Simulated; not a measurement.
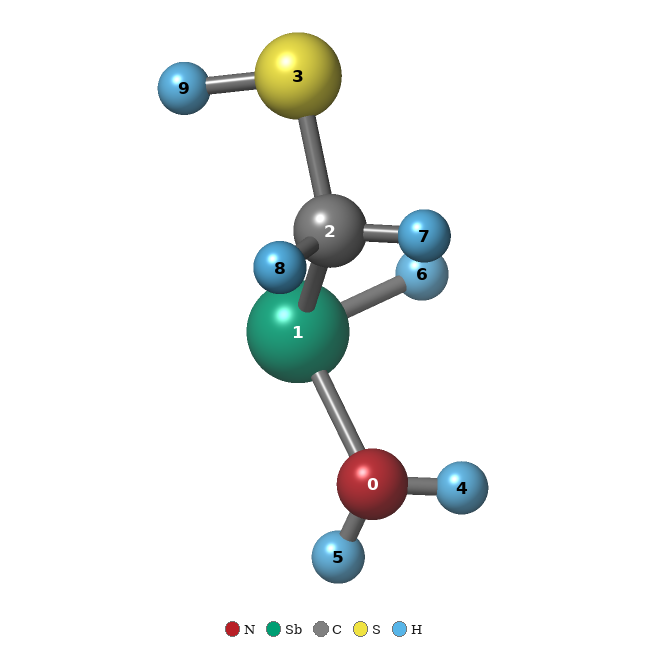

The structure as it stands in the input. Atoms are numbered from 0, in the order of the input.

Input:

```yaml
crystal:
  periodic: [false, false, false]
  atoms:
    - {symbol: N, position_ang: [-1.789520, 1.058088, -0.187951]}
    - {symbol: Sb, position_ang: [0.243159, 1.080195, -0.330803]}
    - {symbol: C, position_ang: [0.526998, -0.882267, 0.539393]}
    - {symbol: S, position_ang: [2.239774, -1.422752, 0.371842]}
    - {symbol: H, position_ang: [-2.260722, 0.568480, -0.936737]}
    - {symbol: H, position_ang: [-2.180658, 1.988107, -0.121516]}
    - {symbol: H, position_ang: [0.366019, 0.443577, -1.920198]}
    - {symbol: H, position_ang: [-0.075405, -1.604226, -0.011993]}
    - {symbol: H, position_ang: [0.201513, -0.885224, 1.579286]}
    - {symbol: H, position_ang: [2.811844, -0.395179, 1.021678]}
basis:
  gaussian: {orbitals: def2-SVP}
hamiltonian: {xc: {name: BLYP}, dispersion: d3bj}
md: {timestep: 1 fs, n_steps: 30, ensemble: nvt_langevin, temperature: 1000, initial_velocities: maxwell_boltzmann, friction: 0.01, seed: 63}
```

Command:

```sh
dft run in.yaml --threads 4 --pin off --events-out ev --progress --plain --max-ram 10444MiB
```

Output (its end):

```
mean field -19988.21651125 eV, -734.5534082887 hartree, gradient 1.1e-5 eV, S^2 0.000000; 1 other end points of the search recorded, 0 dependent functions left out
the calculation of the forces begins
reference -19988.21685307 eV, -734.5534208504 hartree; 29, 29 occupied and 73, 73 virtual orbitals, 1199 factors
md step    30: t =    30.00 fs  T =   675.8 K  F+E_penalty+E_count = -19988.75538644 eV  E_kin = 0.873587 eV  (31 SCF iters, 3 dispersion substeps)
Total energy: -19988.75572827 eV, -734.5732241485 hartree
Atom 0 at    -2.092285     1.052211    -0.345521 Å, force     1.935821    -1.590103    -1.139552 eV/Å
Atom 1 at     0.175535     1.117704    -0.441881 Å, force    -1.051602    -0.735357    -0.397458 eV/Å
Atom 2 at     0.531683    -0.737975     0.771286 Å, force     2.380438     1.091604    -0.803437 eV/Å
Atom 3 at     2.350011    -1.470218     0.437914 Å, force    -0.824724     0.096532     0.369561 eV/Å
Atom 4 at    -2.287719     1.247576    -1.352819 Å, force    -0.313548     0.273610     0.611973 eV/Å
Atom 5 at    -2.336092     1.833962     0.230805 Å, force    -0.465627     1.325264     0.370267 eV/Å
Atom 6 at     0.196224     0.219011    -1.999973 Å, force    -0.062404     0.336774     0.541212 eV/Å
Atom 7 at     0.083882    -1.651110     0.490379 Å, force    -1.422287    -1.197198    -0.720973 eV/Å
Atom 8 at     0.260371    -0.483616     1.788590 Å, force     0.363789     0.025227     0.951932 eV/Å
Atom 9 at     3.267411    -0.454466     0.321733 Å, force    -0.539856     0.373648     0.216475 eV/Å
Dipole moment:    -0.048557     0.514510    -0.008879 e Å
```

Self-consistency was reached.

The run behind this (10 atoms in its input) took 28 s of wall time on 4 threads of AMD EPYC 7R43. The host was shared, and the program was a development build.
